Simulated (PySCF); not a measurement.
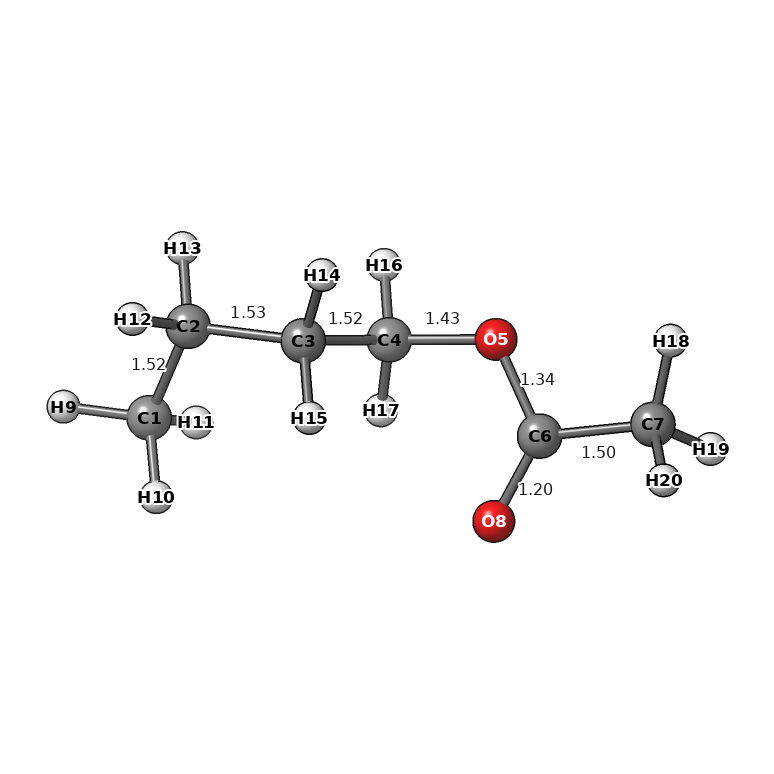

The numbers beside the sticks are distances in Å. Sticks don't show bond order. The geometry was computed by an optimisation with PBE0-D3(BJ)/def2-SVP. No frequency run is at hand to confirm it as a minimum.

**Which of the marked bonds are single, double, triple or aromatic?**

C1–C2 single; C2–C3 single; C3–C4 single; C4–O5 single; O5–C6 single; C6–C7 single; C6–O8 double.

**Write the SMILES.**

CCCCOC(C)=O

Timing: the PBE0-D3(BJ)/def2-SVP geometry optimisation behind this (20 atoms in its input) took 82 s of wall time on one thread (processor not recorded).
